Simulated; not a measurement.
# Mo4Rh3: a trial structure relaxed, part 3 of 3

Where does this trial cell of Mo4Rh3 go when cell and atoms are let free?

DFT PBE, scalar-relativistic, plane waves, PAW. Earlier steps stand in the parts before.

## (4) Spin check on a coarse mesh

Input file input.yaml:

```yaml
crystal:
  lattice:
    - [5.0320962573, 0.0, 0.0]
    - [0.0, 5.0320962573, 0.0]
    - [0.0, 0.0, 5.0320962573]
  atoms:
    - { symbol: Mo, position: [0.5, 0.0, 0.0], spin: 1.0 }
    - { symbol: Mo, position: [0.0, 0.5, 0.0], spin: 1.0 }
    - { symbol: Mo, position: [0.0, 0.0, 0.5], spin: 1.0 }
    - { symbol: Mo, position: [0.5, 0.5, 0.5], spin: 1.0 }
    - { symbol: Rh, position: [0.0, 0.5, 0.5], spin: 1.0 }
    - { symbol: Rh, position: [0.5, 0.0, 0.5], spin: 1.0 }
    - { symbol: Rh, position: [0.5, 0.5, 0.0], spin: 1.0 }
basis:
  ecutwfc: 420
kpoints:
  mp_grid: { grid: [4, 4, 4] }
hamiltonian:
  xc: pbe
scf:
  occupations: { method: gaussian, width: 0.1 }
  lower_state_search: "off"
output:
  forces: true
  stress: true
  eigenvalues: true
  populations: true
magnetization:
  spin_polarized: true
```

The run is started by

```bash
dft run input.yaml --threads 1 --pin off --max-ram 2560MiB --backend cpu --events-out ev --progress --plain --runs-dir out
```

Log, shortened:

```text
[...]
SCF converged after 25 iterations
Magnetization: -0.0006 μB (53.4997 up, 53.5003 down)
Absolute magnetization: 0.0006 μB (∫|ρ↑−ρ↓|, with the PAW one-centre terms)
Spin contamination: 0.0000 ħ² per cell (⟨S²⟩ above its minimum at these occupations)
[...]
Free energy (F): -39024.959898 eV
[...]
E sigma→0 (E₀):  -39024.921817 eV
Entropy (-TS):   -0.076162 eV (-10.880 meV/atom)
Fermi energy:    17.241622 eV
[...]
        0.000000       0.000000       0.051895
  P = ⅓ Tr σ = 0.0519 GPa (0.519 kbar)
--- Band table (eV; the first three rows and the last of 20) ---
[...]
--- Löwdin populations: 7 sites ---
  site symbol       q [e]    m [muB]
     0     Mo     13.9180    -0.0002
     1     Mo     13.9180    -0.0002
     2     Mo     13.9180    -0.0002
     3     Mo     13.9537     0.0000
     4     Rh     16.9019    -0.0000
     5     Rh     16.9019    -0.0000
     6     Rh     16.9019    -0.0000
  spilling = 0.005485 (of n_electrons = 107.000000)
```

It took 22 s on 1 thread of Intel Xeon at 2.60GHz (Ice Lake), shared host; peak memory 0.49 GiB.

By site:

| atom | Löwdin electrons |
| --- | --- |
| Mo1 | 13.92 |
| Mo2 | 13.92 |
| Mo3 | 13.92 |
| Mo4 | 13.95 |
| Rh5 | 16.90 |
| Rh6 | 16.90 |
| Rh7 | 16.90 |

The Löwdin counts miss 0.59 of the 107 electrons, which the atomic orbitals do not span, so they are no charges.

The same cell is solved with trial moments on Mo and Rh. The largest site moment that stays is 0.00 μB and the cell's total 0.00 μB. The workflow keeps spin only above 0.25 μB on a site, so the next run goes without spin.

## (5) Full relaxation

The end of the coarse run is made exact in the group found at a tolerance of 0.06 Å and reduced to its primitive cell.

Input file input.yaml:

```yaml
crystal:
  lattice:
    - [5.0320962573, 0.0, 0.0]
    - [0.0, 5.0320962573, 0.0]
    - [0.0, 0.0, 5.0320962573]
  atoms:
    - { symbol: Mo, position: [0.5, 0.0, 0.0] }
    - { symbol: Mo, position: [0.0, 0.5, 0.0] }
    - { symbol: Mo, position: [0.0, 0.0, 0.5] }
    - { symbol: Mo, position: [0.5, 0.5, 0.5] }
    - { symbol: Rh, position: [0.0, 0.5, 0.5] }
    - { symbol: Rh, position: [0.5, 0.0, 0.5] }
    - { symbol: Rh, position: [0.5, 0.5, 0.0] }
basis:
  ecutwfc: 420
kpoints:
  mp_grid: { grid: [8, 8, 8] }
hamiltonian:
  xc: pbe
scf:
  occupations: { method: gaussian, width: 0.1 }
output:
  forces: true
  stress: true
  eigenvalues: true
  write_density: true
  write_potential: true
  elf: true
  volumetric_format: npy
relax:
  adjacent_minimum: "off"
  f_tol: 0.01
  max_steps: 80
  cell: { stress_tol: 0.05 }
```

The run is started by

```bash
dft run input.yaml --threads 1 --pin off --max-ram 2560MiB --backend cpu --events-out ev --progress --plain --runs-dir out
```

Log, shortened:

```text
Warning: RAYON_NUM_THREADS=1 ignored (pool sized by the plan → 1); use --threads N
[...]
Pseudopotentials: kind: paw
Pseudopotential: Mo, paw, valence charge 14, recommended cutoff 420 eV (normal), Mo.paw
Pseudopotential: Rh, paw, valence charge 17, recommended cutoff 420 eV (normal), Rh.paw
Functional definition: PBE
[...]
Crystal: 7 atoms, lattice volume = 127.423 Å³
[...]
  cell:  # Å, volume = 127.4227 Å³
    - [5.0320962573, 0.0, 0.0]
    - [0.0, 5.0320962573, 0.0]
    - [0.0, 0.0, 5.0320962573]
  atoms:
    - { symbol: Mo, position: [0.5, 0.0, 0.0] }
    - { symbol: Mo, position: [0.0, 0.5, 0.0] }
    - { symbol: Mo, position: [0.0, 0.0, 0.5] }
    - { symbol: Mo, position: [0.5, 0.5, 0.5] }
    - { symbol: Rh, position: [0.0, 0.5, 0.5] }
    - { symbol: Rh, position: [0.5, 0.0, 0.5] }
    - { symbol: Rh, position: [0.5, 0.5, 0.0] }
```

Run time: 26 s. Hardware: 1 thread of Intel Xeon at 2.60GHz (Ice Lake), shared host; peak memory 0.59 GiB.

Relaxation path:

```csv
step,E - E(step 1) (eV/cell),largest force component (eV/Å),pressure (GPa),volume (Å³)
1,0.0000,0.0000,0.03,127.42
2,0.0000,0.0000,0.03,127.42
```

Step 1 is the start. Step 2 repeats the geometry before it on a plane-wave basis chosen anew for that cell, so its energy need not be comparable with the rows above.

|  | before | after | change |
| --- | --- | --- | --- |
| a (Å) | 5.032 | 5.032 | 0.0 % |
| b (Å) | 5.032 | 5.032 | 0.0 % |
| c (Å) | 5.032 | 5.032 | 0.0 % |
| volume (Å³/atom) | 18.20 | 18.20 | 0.0 % |
| shortest distance (Å) | 2.516 | 2.516 | 0.0 % |
| space group (0.01 Å) | Pm-3m | Pm-3m | same |

Forces and stress were held to the start's 48 operations: a distortion of lower symmetry was not tested.

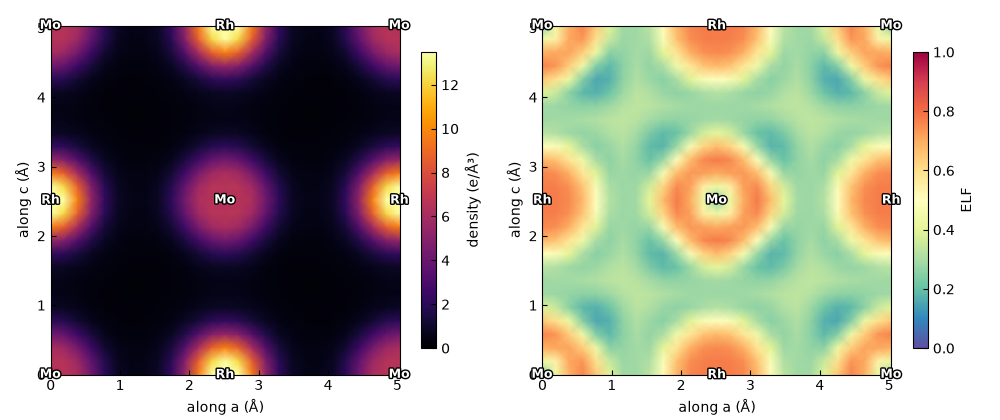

Density (left) and ELF (right) in a lattice plane of the grid's cell (edges 5.03 and 5.03 Å, at 0.500 of the third edge), which holds Mo and Rh. Only atoms in the plane are labelled; the density scale stops at 13.49 e/Å³. Both are smooth fields of the valence electrons: close to the nuclei they are not physical.

## (6) Results

What follows sums up all 3 parts. Changes of volume or cell count from the first structure of part 1.

```
                              quantity                                                                      value
symmetry at the end (tolerance 0.05 Å)                                                space group Pm-3m (No. 221)
                     conventional cell  a = 5.032 Å, b = 5.032 Å, c = 5.032 Å, α = 90.00°, β = 90.00°, γ = 90.00°
                                volume                                                              18.20 Å³/atom
              energy over the elements                                                              +1.14 eV/atom
                       gap on the mesh                                                               none (metal)
```

The space group Pm-3m (No. 221) is kept, and the volume per atom grows by 6.3 % from the first guess. With a positive formation energy it can't be a ground state. No finished test with a distortion of lower symmetry is shown, so the end may be a saddle point. Other magnetic orders were not searched.
